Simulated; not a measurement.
# O on Li(110): change of the work function, part 2 of 5

Aim: the work function of Li(110) at several coverages of O (longbridge site), and the dipole that each adsorbate carries.

Plane-wave DFT, r2SCAN, built-in PAW (the session's first sound run).

So far, work function, upper face (eV): step 2 (the clean slab) 3.25.

### Step 3. Adsorbate added, k-mesh 4×4×1, coverage 0.111 ML

System of this step: Li36O (O/Li(110)). The cell holds 37 atoms: 36 Li and 1 O. Its edges and angles: a = 9.067 Å, b = 9.067 Å, c = 26.146 Å, α = 90.0°, β = 90.0°, γ = 70.5°. Vacuum lies along c.

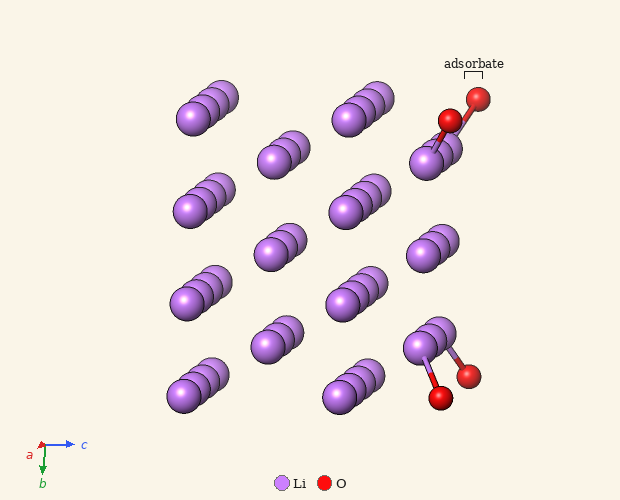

The cell of this step (lithium purple, oxygen red). Some periodic images of atoms are drawn too.

The clean slab as it ended is repeated in the plane and the adsorbate is set on one face; the cell's size fixes the coverage, and the k-mesh shrinks with it to keep the sampling density about even. Adsorbate and upper layers relax, since the dipole depends on the height.

File input.yaml:

```yaml
crystal:
  lattice:
    - [7.4034079989, -5.235, 0.0]
    - [7.4034079989, 5.235, 0.0]
    - [0.0, 0.0, 26.1455521384]
  atoms:
    - { symbol: Li, position: [0.0, 0.0, 0.3442268097] }
    - { symbol: Li, position: [0.1666666667, 0.1666666667, 0.4386139029] }
    - { symbol: Li, position: [0.0, 0.0, 0.5330812111] }
    - { symbol: Li, position: [0.1666666667, 0.1666666667, 0.6233513073] }
    - { symbol: Li, position: [0.0, 0.3333333333, 0.3442268097] }
    - { symbol: Li, position: [0.1666666667, 0.5, 0.4386139029] }
    - { symbol: Li, position: [0.0, 0.3333333333, 0.5330812111] }
    - { symbol: Li, position: [0.1666666667, 0.5, 0.6233513073] }
    - { symbol: Li, position: [0.0, 0.6666666667, 0.3442268097] }
    - { symbol: Li, position: [0.1666666667, 0.8333333333, 0.4386139029] }
    - { symbol: Li, position: [0.0, 0.6666666667, 0.5330812111] }
    - { symbol: Li, position: [0.1666666667, 0.8333333333, 0.6233513073] }
    - { symbol: Li, position: [0.3333333333, 0.0, 0.3442268097] }
    - { symbol: Li, position: [0.5, 0.1666666667, 0.4386139029] }
    - { symbol: Li, position: [0.3333333333, 0.0, 0.5330812111] }
    - { symbol: Li, position: [0.5, 0.1666666667, 0.6233513073] }
    - { symbol: Li, position: [0.3333333333, 0.3333333333, 0.3442268097] }
    - { symbol: Li, position: [0.5, 0.5, 0.4386139029] }
    - { symbol: Li, position: [0.3333333333, 0.3333333333, 0.5330812111] }
    - { symbol: Li, position: [0.5, 0.5, 0.6233513073] }
    - { symbol: Li, position: [0.3333333333, 0.6666666667, 0.3442268097] }
    - { symbol: Li, position: [0.5, 0.8333333333, 0.4386139029] }
    - { symbol: Li, position: [0.3333333333, 0.6666666667, 0.5330812111] }
    - { symbol: Li, position: [0.5, 0.8333333333, 0.6233513073] }
    - { symbol: Li, position: [0.6666666667, 0.0, 0.3442268097] }
    - { symbol: Li, position: [0.8333333333, 0.1666666667, 0.4386139029] }
    - { symbol: Li, position: [0.6666666667, 0.0, 0.5330812111] }
    - { symbol: Li, position: [0.8333333333, 0.1666666667, 0.6233513073] }
    - { symbol: Li, position: [0.6666666667, 0.3333333333, 0.3442268097] }
    - { symbol: Li, position: [0.8333333333, 0.5, 0.4386139029] }
    - { symbol: Li, position: [0.6666666667, 0.3333333333, 0.5330812111] }
    - { symbol: Li, position: [0.8333333333, 0.5, 0.6233513073] }
    - { symbol: Li, position: [0.6666666667, 0.6666666667, 0.3442268097] }
    - { symbol: Li, position: [0.8333333333, 0.8333333333, 0.4386139029] }
    - { symbol: Li, position: [0.6666666667, 0.6666666667, 0.5330812111] }
    - { symbol: Li, position: [0.8333333333, 0.8333333333, 0.6233513073] }
    - { symbol: O, position: [0.0, 0.0, 0.6557731903] }
kpoints:
  mp_grid: { grid: [4, 4, 1] }
hamiltonian:
  xc: r2scan
scf:
  occupations: { method: fermi_dirac, width: 0.1 }
  convergence: { dr2_threshold: 1.0e-08 }
efield:
  axis: 3
  dipole_correction: true
  ramp_position: 0.97
  ramp_width: 0.06
relax:
  f_tol: 0.02
  max_steps: 60
  constraints:
    - { sites: [0, 1, 4, 5, 8, 9, 12, 13, 16, 17, 20, 21, 24, 25, 28, 29, 32, 33] }
output:
  bader: true
  write_potential: true
  write_density: true
  volumetric_format: npy
```

Started as:

```
$ dft run input.yaml --threads 4 --pin off --max-ram 6144MiB --backend cpu --events-out ev --progress --plain --runs-dir out
```

Numbers of over 12 decimals in the logs are rounded to 6 here.

What it wrote:

```text
[...]
Crystal: 37 atoms, lattice volume = 2026.638 Å³
Basis set: ecut = 500 eV, 51471 PW (Γ), exchange–correlation on 288×288×768 points (64 copies of the dense FFT grid, shifted against one another)
Bands: 94, of which v1, the nominal top of the filled ones, is band 57 counted from 1 (56 counted from 0)
Symmetry: 4 space group operations
[...]
k-points: 7 of 16
[...]
SCF iter   1: F=—  HF=-7949.109237 eV  |F-HF|=—  |Δ(HF+E_count)|=         —  Δρ=1.99e-3  dr2=1.36e-1  dr2_τ=4.05e-2  ethr=1.77e-3  p=-0.184 e·Å  D=-1.65e-2 V/Å  ΔV_dip=0.43 eV  dr2_dipole=1.56e-2  V_vac-E_F(+/−)=3.57/3.14 eV  ⟨swp⟩=13.6  Hψ=3802  notcnv=0  defer=43
[...]
SCF iter   9: F=-7949.153770 eV  HF=-7949.153770 eV  |F-HF|=1.45e-9  |Δ(HF+E_count)|=   1.25e-8  Δρ=2.85e-7  dr2=2.66e-9  dr2_τ=5.08e-11  ethr=8.77e-12  p=-0.117 e·Å  D=-1.04e-2 V/Å  ΔV_dip=0.27 eV  dr2_dipole=6.22e-12  V_vac-E_F(+/−)=3.58/3.31 eV  ⟨swp⟩=8.3  Hψ=2917  notcnv=0
SCF 1 converged in 9 iterations: F = -7949.153770 eV  dr2 = 2.66e-9
[...]
relax step   1: F+E_penalty+E_count = -7949.15376995 eV  Δ(F+E_penalty+E_count) = +0.000e0 eV  max|allowed force component| = 2.216e0 eV/Å  Δτ_max = 0.0000 Å  (9 SCF iters, accepted)
[...]
SCF iter   9: F=-7950.063465 eV  HF=-7950.063465 eV  |F-HF|=2.69e-10  |Δ(HF+E_count)|=   2.97e-8  Δρ=1.68e-7  dr2=2.74e-9  dr2_τ=2.50e-11  ethr=8.77e-12  p=-0.033 e·Å  D=-2.96e-3 V/Å  ΔV_dip=0.08 eV  dr2_dipole=3.22e-10  V_vac-E_F(+/−)=3.39/3.31 eV  ⟨swp⟩=9.0  Hψ=2997  notcnv=0
SCF 2 converged in 9 iterations: F = -7950.063465 eV  dr2 = 2.74e-9
[...]
relax step   2: F+E_penalty+E_count = -7950.06346461 eV  Δ(F+E_penalty+E_count) = -9.097e-1 eV  max|allowed force component| = 1.686e0 eV/Å  Δτ_max = 0.1949 Å  (9 SCF iters, accepted)
[...]
SCF iter   9: F=-7950.783624 eV  HF=-7950.783624 eV  |F-HF|=1.21e-9  |Δ(HF+E_count)|=   2.24e-8  Δρ=1.34e-7  dr2=1.57e-9  dr2_τ=6.88e-12  ethr=8.77e-12  p=0.043 e·Å  D=3.80e-3 V/Å  ΔV_dip=-0.10 eV  dr2_dipole=7.25e-11  V_vac-E_F(+/−)=3.22/3.32 eV  ⟨swp⟩=8.4  Hψ=2913  notcnv=0
SCF 3 converged in 9 iterations: F = -7950.783624 eV  dr2 = 1.57e-9
relax step   3: F+E_penalty+E_count = -7950.78362417 eV  Δ(F+E_penalty+E_count) = -7.202e-1 eV  max|allowed force component| = 1.022e0 eV/Å  Δτ_max = 0.1931 Å  (9 SCF iters, accepted)
[...]
relax step   4: F+E_penalty+E_count = -7951.29188847 eV  Δ(F+E_penalty+E_count) = -5.083e-1 eV  max|allowed force component| = 7.585e-1 eV/Å  Δτ_max = 0.1961 Å  (9 SCF iters, accepted)
[...]
relax step   5: F+E_penalty+E_count = -7951.57952520 eV  Δ(F+E_penalty+E_count) = -2.876e-1 eV  max|allowed force component| = 5.788e-1 eV/Å  Δτ_max = 0.1949 Å  (9 SCF iters, accepted)
[...]
relax step   6: F+E_penalty+E_count = -7951.67833097 eV  Δ(F+E_penalty+E_count) = -9.881e-2 eV  max|allowed force component| = 5.534e-1 eV/Å  Δτ_max = 0.1948 Å  (9 SCF iters, accepted)
[...]
relax step   7: F+E_penalty+E_count = -7951.70573772 eV  Δ(F+E_penalty+E_count) = -2.741e-2 eV  max|allowed force component| = 2.775e-1 eV/Å  Δτ_max = 0.1412 Å  (9 SCF iters, accepted)
[...]
relax step   8: F+E_penalty+E_count = -7951.72236852 eV  Δ(F+E_penalty+E_count) = -1.663e-2 eV  max|allowed force component| = 6.350e-2 eV/Å  Δτ_max = 0.0728 Å  (8 SCF iters, accepted)
SCF iter   1: F=—  HF=-7951.716820 eV  |F-HF|=—  |Δ(HF+E_count)|=         —  Δρ=2.47e-4  dr2=2.07e-3  dr2_τ=2.74e-3  ethr=4.13e-5  p=0.122 e·Å  D=1.09e-2 V/Å  ΔV_dip=-0.29 eV  dr2_dipole=7.34e-7  V_vac-E_F(+/−)=3.04/3.32 eV  ⟨swp⟩=4.0  Hψ=1245  notcnv=0  defer=35
[...]
SCF iter   7: F=-7951.724047 eV  HF=-7951.724047 eV  |F-HF|=1.75e-9  |Δ(HF+E_count)|=   7.55e-8  Δρ=3.11e-7  dr2=6.72e-9  dr2_τ=2.67e-11  ethr=8.77e-12  p=0.122 e·Å  D=1.09e-2 V/Å  ΔV_dip=-0.28 eV  dr2_dipole=2.04e-10  V_vac-E_F(+/−)=3.04/3.32 eV  ⟨swp⟩=7.4  Hψ=3239  notcnv=0
SCF 9 converged in 7 iterations: F = -7951.724047 eV  dr2 = 6.72e-9
relax step   9: F+E_penalty+E_count = -7951.72404658 eV  Δ(F+E_penalty+E_count) = -1.678e-3 eV  max|allowed force component| = 1.334e-2 eV/Å  Δτ_max = 0.0206 Å  (7 SCF iters, accepted)
NSCF: frozen V_eff on 7 k-points
the search or the solves at the SCF's close may have found levels that the self-consistency loop had missed (the run counts none). By its estimate they hold under 1e-12 electrons; where the run keeps them, the occupations were computed again with them
[...]
SCF iter   2: F=-7951.724047 eV  HF=-7951.724047 eV  |F-HF|=8.45e-10  |Δ(HF+E_count)|=   3.22e-9  Δρ=1.26e-7  dr2=1.35e-9  dr2_τ=8.09e-12  ethr=5.85e-12  p=0.122 e·Å  D=1.09e-2 V/Å  ΔV_dip=-0.28 eV  dr2_dipole=1.02e-10  V_vac-E_F(+/−)=3.04/3.32 eV  ⟨swp⟩=7.1  Hψ=2424  notcnv=0
SCF 10 converged in 2 iterations: F = -7951.724047 eV  dr2 = 1.35e-9
[...]
SCF converged after 2 iterations
Free energy (F): -7951.724047 eV
[...]
Internal energy: -7951.149008 eV  (E = F + TS)
E sigma→0 (E₀):  -7951.436527 eV
Entropy (-TS):   -0.575038 eV (-15.542 meV/atom)
Fermi energy:    -1.494317 eV
Dipole field:    D = 0.010861 V/Å  (p = 0.121639 e·Å, saw-weighted, corrected)
Work function:   Φ+ = 3.0393 eV   Φ− = 3.3233 eV
[...]
--- Forces (eV/Å), atoms counted from 1 ---
  atom   1  Li    -0.00000000    -0.00000000     0.04953787
  atom   2  Li    -0.01760195     0.00000000    -0.07956364
  atom   3  Li     0.00000000     0.00000000    -0.00705338
  atom   4  Li     0.00871962     0.00000000    -0.00015556
  atom   5  Li     0.00454114     0.00343291     0.07618537
  atom   6  Li     0.00133489     0.01017197    -0.11752611
  atom   7  Li    -0.00126174     0.00158882    -0.00154762
  atom   8  Li     0.00048959    -0.00011811     0.00023369
  atom   9  Li    -0.00454114    -0.00343291     0.07618537
  atom  10  Li    -0.00000000     0.05154156     0.02991938
  atom  11  Li     0.00126174    -0.00158882    -0.00154762
  atom  12  Li    -0.00000000    -0.01334856     0.00023314
  atom  13  Li     0.00454114    -0.00343291     0.07618537
  atom  14  Li     0.00133489    -0.01017197    -0.11752611
  atom  15  Li    -0.00126174    -0.00158882    -0.00154762
  atom  16  Li     0.00048959     0.00011811     0.00023369
  atom  17  Li     0.00576305    -0.00000000     0.07878528
  atom  18  Li     0.00000000    -0.00000000    -0.11112854
  atom  19  Li    -0.00155148    -0.00000000     0.00161557
  atom  20  Li     0.00000000     0.00000000    -0.00016997
  atom  21  Li    -0.00000000    -0.00890515     0.08756641
  atom  22  Li    -0.00133489     0.01017197    -0.11752611
  atom  23  Li     0.00000000     0.00266001    -0.00007157
  atom  24  Li    -0.00048959    -0.00011811     0.00023369
  atom  25  Li    -0.00454114     0.00343291     0.07618537
  atom  26  Li    -0.00000000    -0.05154156     0.02991938
  atom  27  Li     0.00126174     0.00158882    -0.00154762
  atom  28  Li     0.00000000     0.01334856     0.00023314
  atom  29  Li    -0.00000000     0.00890515     0.08756641
  atom  30  Li    -0.00133489    -0.01017197    -0.11752611
  atom  31  Li    -0.00000000    -0.00266001    -0.00007157
  atom  32  Li    -0.00048959     0.00011811     0.00023369
  atom  33  Li    -0.00576305     0.00000000     0.07878528
  atom  34  Li     0.01760195    -0.00000000    -0.07956364
  atom  35  Li     0.00155148     0.00000000     0.00161557
  atom  36  Li    -0.00871962    -0.00000000    -0.00015556
  atom  37  O     -0.00000000    -0.00000000     0.00235916
  max |Σ_I F_I| component: 4.16e-4 eV/Å
--- Band table (eV; the first three rows and the last of 7) ---
  k-point 0: bands = [... 53 lower, -2.0559, -1.9999, -1.8087, -1.6638, -1.6430, -1.5887, -1.2445, -0.9642, ... 33 higher]
  k-point 1: bands = [... 53 lower, -2.1544, -1.8336, -1.7235, -1.6780, -1.5441, -1.3953, -1.3489, -1.1502, ... 33 higher]
  k-point 2: bands = [... 53 lower, -1.7212, -1.6651, -1.5707, -1.4511, -1.4335, -1.3998, -1.3483, -1.2814, ... 33 higher]
  k-point 6: bands = [... 53 lower, -1.7489, -1.7269, -1.6692, -1.2591, -1.2509, -1.2145, -1.1408, -1.1356, ... 33 higher]
--- Relaxed structure (9 steps of the walk, 9 accepted, 0 SCFs on fresh bases) ---
  F+E_penalty+E_count = -7951.72404658 eV   max|allowed force component| = 1.334e-2 eV/Å
  atoms:
    - { symbol: Li, position: [0.0, 0.0, 0.3442268097] }
    - { symbol: Li, position: [0.166667, 0.166667, 0.4386139029] }
    - { symbol: Li, position: [-1.25908114532278e-18, -1.2590811453227765e-18, 0.545926] }
    - { symbol: Li, position: [0.123296, 0.123296, 0.624364] }
    - { symbol: Li, position: [-2.7755575615628914e-17, 0.333333, 0.3442268097] }
    - { symbol: Li, position: [0.166667, 0.5, 0.4386139029] }
    - { symbol: Li, position: [-0.000884281, 0.336497, 0.530973] }
    - { symbol: Li, position: [0.170769, 0.470686, 0.619014] }
    - { symbol: Li, position: [-5.551115123125783e-17, 0.666667, 0.3442268097] }
    - { symbol: Li, position: [0.166667, 0.833333, 0.4386139029] }
    - { symbol: Li, position: [0.000884281, 0.663503, 0.530973] }
    - { symbol: Li, position: [0.172764, 0.827236, 0.623075] }
    - { symbol: Li, position: [0.333333, -2.7755575615628914e-17, 0.3442268097] }
    - { symbol: Li, position: [0.5, 0.166667, 0.4386139029] }
    - { symbol: Li, position: [0.336497, -0.000884281, 0.530973] }
    - { symbol: Li, position: [0.470686, 0.170769, 0.619014] }
    - { symbol: Li, position: [0.333333, 0.333333, 0.3442268097] }
    - { symbol: Li, position: [0.500000, 0.500000, 0.4386139029] }
    - { symbol: Li, position: [0.330461, 0.330461, 0.528122] }
    - { symbol: Li, position: [0.500000, 0.500000, 0.621533] }
    - { symbol: Li, position: [0.333333, 0.6666666667, 0.3442268097] }
    - { symbol: Li, position: [0.500000, 0.833333, 0.4386139029] }
    - { symbol: Li, position: [0.340132, 0.659868, 0.531883] }
    - { symbol: Li, position: [0.529314, 0.829231, 0.619014] }
    - { symbol: Li, position: [0.666667, -5.551115123125783e-17, 0.3442268097] }
    - { symbol: Li, position: [0.833333, 0.166667, 0.4386139029] }
    - { symbol: Li, position: [0.663503, 0.000884281, 0.530973] }
    - { symbol: Li, position: [0.827236, 0.172764, 0.623075] }
    - { symbol: Li, position: [0.6666666667, 0.333333, 0.3442268097] }
    - { symbol: Li, position: [0.833333, 0.500000, 0.4386139029] }
    - { symbol: Li, position: [0.659868, 0.340132, 0.531883] }
    - { symbol: Li, position: [0.829231, 0.529314, 0.619014] }
    - { symbol: Li, position: [0.6666666667, 0.6666666667, 0.3442268097] }
    - { symbol: Li, position: [0.833333, 0.833333, 0.4386139029] }
    - { symbol: Li, position: [0.669539, 0.669539, 0.528122] }
    - { symbol: Li, position: [0.876704, 0.876704, 0.624364] }
    - { symbol: O, position: [3.7566333016319824e-18, 3.756633301631975e-18, 0.617448] }
--- Bader charges: 37 sites ---
  site symbol  charge [e]  shift [e] shared [e]
     0     Li      0.8116     0.0004    -0.0225
     1     Li      0.8306     0.0002     0.0183
     2     Li      0.8471     0.0002     0.4032
     3     Li      0.8457     0.0001     0.4839
     4     Li      0.8092     0.0004    -0.0177
     5     Li      0.8302     0.0001     0.0166
     6     Li      0.8268     0.0002    -0.0179
     7     Li      0.8083     0.0008    -0.0281
     8     Li      0.8092     0.0004    -0.0177
     9     Li      0.8333     0.0002     0.0244
    10     Li      0.8268     0.0002    -0.0179
    11     Li      0.8425     0.0003     0.3284
    12     Li      0.8092     0.0004    -0.0177
    13     Li      0.8302     0.0001     0.0166
    14     Li      0.8268     0.0002    -0.0179
    15     Li      0.8083     0.0008    -0.0281
    16     Li      0.8089     0.0004    -0.0158
    17     Li      0.8302     0.0001     0.0187
    18     Li      0.8259     0.0001     0.0235
    19     Li      0.8136     0.0002    -0.0016
    20     Li      0.8095     0.0004    -0.0128
    21     Li      0.8302     0.0001     0.0166
    22     Li      0.8278     0.0001     0.0086
    23     Li      0.8083     0.0008    -0.0281
    24     Li      0.8092     0.0004    -0.0177
    25     Li      0.8333     0.0002     0.0244
    26     Li      0.8268     0.0002    -0.0179
    27     Li      0.8425     0.0003     0.3284
    28     Li      0.8095     0.0004    -0.0128
    29     Li      0.8302     0.0001     0.0166
    30     Li      0.8278     0.0001     0.0086
    31     Li      0.8083     0.0008    -0.0281
    32     Li      0.8089     0.0004    -0.0158
    33     Li      0.8306     0.0002     0.0183
    34     Li      0.8259     0.0001     0.0235
    35     Li      0.8457     0.0001     0.4839
    36      O     -1.9261     0.0023    -1.9261
  maxima off the nuclei: 34, with 27.7225 electrons
  on the straight line to a nucleus their density falls by 4.6e-2 to 8.0e-2 of itself; PAW files or a low cutoff
  can make one that falls by little (a run on other files and one at a higher cutoff tell): if they did, read the shared
  charge, to which what the maxima have on the atom's side is counted
  estimated error of the sums over rays = 1.1e-3 e
```

Run time: 10 min. Hardware: 4 threads of Intel Xeon 6975P-C (Granite Rapids), shared host; peak memory 5.9 GiB.

The steps of the relaxation:

```
step  energy less that of the first step (eV)  largest force component (eV/Å)
   1                                   0.0000                          2.2157
   2                                  -0.9097                          1.6861
   3                                  -1.6299                          1.0224
   4                                  -2.1381                          0.7585
   5                                  -2.4258                          0.5788
   6                                  -2.5246                          0.5534
   7                                  -2.5520                          0.2775
   8                                  -2.5686                          0.0635
   9                                  -2.5703                          0.0133
```

Forces are held to the 4 operations that the run works with; a distortion that breaks them can't arise in this run.

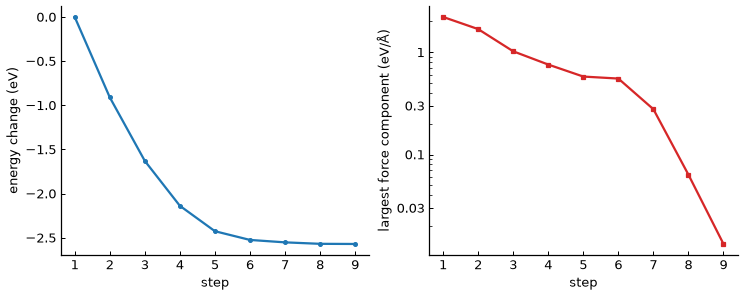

Energy and largest force along the relaxation.

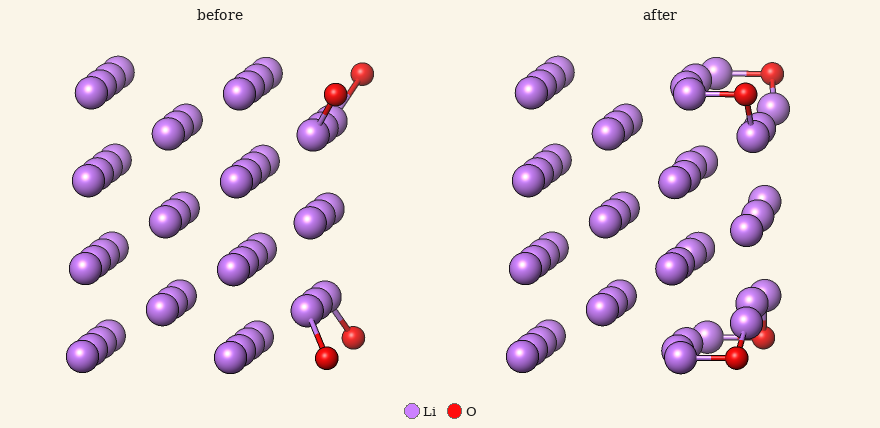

The structure before and after the relaxation, drawn at the same scale.

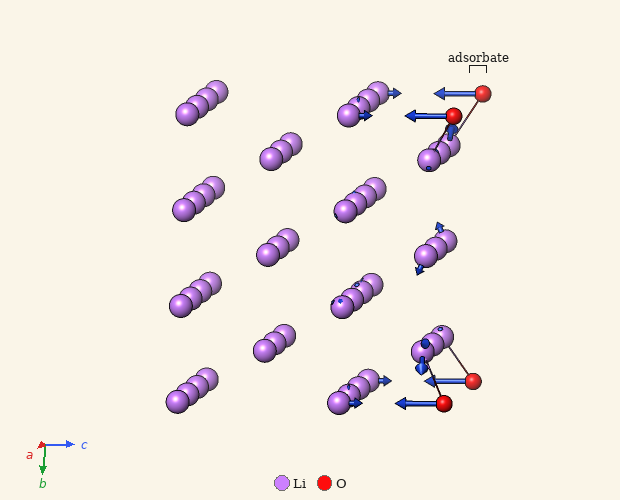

Displacements in the relaxation, exaggerated; the longest in the cell stands for 1.00 Å. Some periodic images of atoms are drawn too.

The atoms that moved most (Å):

```
atom      dx      dy      dz  length
 O37   0.000   0.000  -1.002   1.002
 Li4  -0.642   0.000   0.026   0.643
Li36   0.642   0.000   0.026   0.643
 Li3   0.000   0.000   0.336   0.336
 Li8  -0.187  -0.175  -0.113   0.280
Li16  -0.187   0.175  -0.113   0.280
Li32   0.187   0.175  -0.113   0.280
Li24   0.187  -0.175  -0.113   0.280
```

The relaxed structure:

```xyz
37
Lattice="7.4034 -5.2350 0.0000 7.4034 5.2350 0.0000 0.0000 0.0000 26.1456" Properties=species:S:1:pos:R:3
Li    0.0000    0.0000    9.0000
Li    2.4678    0.0000   11.4678
Li    0.0000    0.0000   14.2735
Li    1.8256    0.0000   16.3243
Li    2.4678    1.7450    9.0000
Li    4.9356    1.7450   11.4678
Li    2.4847    1.7662   13.8826
Li    4.7490    1.5701   16.1845
Li    4.9356    3.4900    9.0000
Li    7.4034    3.4900   11.4678
Li    4.9187    3.4688   13.8826
Li    7.4034    3.4262   16.2907
Li    2.4678   -1.7450    9.0000
Li    4.9356   -1.7450   11.4678
Li    2.4847   -1.7662   13.8826
Li    4.7490   -1.5701   16.1845
Li    4.9356    0.0000    9.0000
Li    7.4034    0.0000   11.4678
Li    4.8931    0.0000   13.8080
Li    7.4034    0.0000   16.2503
Li    7.4034    1.7450    9.0000
Li    9.8712    1.7450   11.4678
Li    7.4034    1.6738   13.9064
Li   10.0579    1.5701   16.1845
Li    4.9356   -3.4900    9.0000
Li    7.4034   -3.4900   11.4678
Li    4.9187   -3.4688   13.8826
Li    7.4034   -3.4262   16.2907
Li    7.4034   -1.7450    9.0000
Li    9.8712   -1.7450   11.4678
Li    7.4034   -1.6738   13.9064
Li   10.0579   -1.5701   16.1845
Li    9.8712    0.0000    9.0000
Li   12.3390    0.0000   11.4678
Li    9.9137    0.0000   13.8080
Li   12.9812    0.0000   16.3243
O     0.0000    0.0000   16.1435
```

Numbers from this step:

- energy at zero smearing: -7951.4365 eV
- work function, upper face: 3.039 eV
- work function, lower face: 3.323 eV
- dipole along the normal: 0.1216 e·Å
- step between the vacuum levels: -0.2840 eV

[end of part 2 of 5]

[Logs are printed without paths, hosts, clocks, repeated set-up lines and the standing remarks that a program may print on its own settings, such as how far it seeks lower states.]

[Hosts, paths, dates, database ids (printed as entryN), source tags and the programs' standing remarks are cut or masked in the printed files.]

[Maps of the electrostatic potential energy from the program leave out the sawtooth potential of an applied field or a dipole correction, so their vacuum need not be flat; planar profiles and work functions include it.]
